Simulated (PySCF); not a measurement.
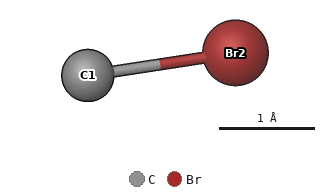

The starting structure (ball-and-stick view, seen at an oblique angle; atoms are numbered from 1 in the order of the input).

# Geometry relaxation of CBr (charge +1)

The run: geometry relaxation of CBr, charge +1. Method and program: PBE0-D3(BJ)/def2-SVP geometry optimisation, gas phase (PySCF 2.14.0).

### Input file
```
{"job": {"xc": "PBE0", "basis": "def2-SVP", "d3": "d3bj", "grid": 1, "kind": "geom"}, "charge": 1, "multiplicity": 1}
C      0.053498    -0.257014    -0.230585
Br     1.231844    -1.116186     0.511601
```

The first line tells a small driver script what to run in PySCF; the rest is the geometry in Å.

Launched with:
```bash
OMP_NUM_THREADS=1 python <driver script> task.json out
```

### Output
```
step   0  E = -2611.06363167  max force = 0.035471
step   1  E = -2611.06603046  max force = 0.005882
step   2  E = -2611.06610885  max force = 0.000823
step   3  E = -2611.06611046  max force = 0.000084
optimisation converged
```

### Trajectory as extended XYZ (Å, eV, eV/Å), 4 frames, from step=0 to step=3
```
2
Properties=species:S:1:pos:R:3:forces:R:3 step=0 energy=-71050.66040
C     0.0535   -0.2570   -0.2306   -1.8240   1.3259  -1.1479
Br    1.2318   -1.1162    0.5116    1.8240  -1.3259   1.1479
2
Properties=species:S:1:pos:R:3:forces:R:3 step=1 energy=-71050.72568
C     0.0367   -0.2457   -0.2407   -0.3025   0.2143  -0.1890
Br    1.2490   -1.1270    0.5223    0.3025  -0.2143   0.1890
2
Properties=species:S:1:pos:R:3:forces:R:3 step=2 energy=-71050.72781
C     0.0324   -0.2449   -0.2428   -0.0423   0.0247  -0.0251
Br    1.2532   -1.1278    0.5244    0.0423  -0.0247   0.0251
2
Properties=species:S:1:pos:R:3:forces:R:3 step=3 energy=-71050.72786
C     0.0308   -0.2461   -0.2432   -0.0023  -0.0043   0.0001
Br    1.2549   -1.1265    0.5249    0.0023   0.0043  -0.0001
```

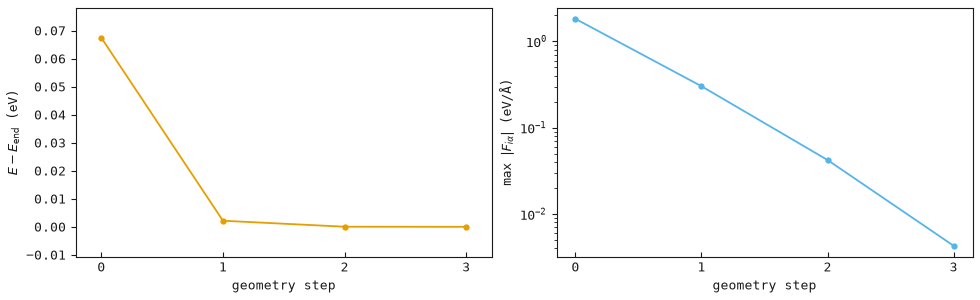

Progress of the relaxation, step by step (steps are counted from 0).

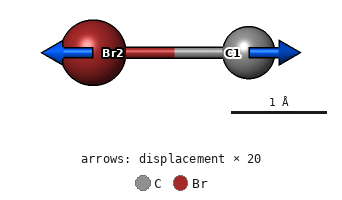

The starting structure with the displacements as blue arrows, magnified 20 times (ball-and-stick view, seen at a tilt). The two geometries are laid on each other by the best rigid fit. The largest moves after the best rigid fit, 0.028 Å, are those of C1 and Br2. By element the largest moves are Br 0.028 Å, C 0.028 Å. Among the contacts that change: C1–Br2 1.636 → 1.692 Å. Over 3 geometry steps the energy falls by 0.067 eV. Largest force component: 1.8 eV/Å at the start, 0.0043 eV/Å at the end. (Atoms are counted from 1 in the order of the input.)

### Summary

```tsv
quantity	value
outcome	converged
total energy	−2611.066110 hartree
point group	Cinfv
hardware	1 CPU thread, shared host
wall time	2 s
peak memory	0.34 GiB
```

Hardware: one thread of Arm Neoverse V1. The machine was shared with other jobs.
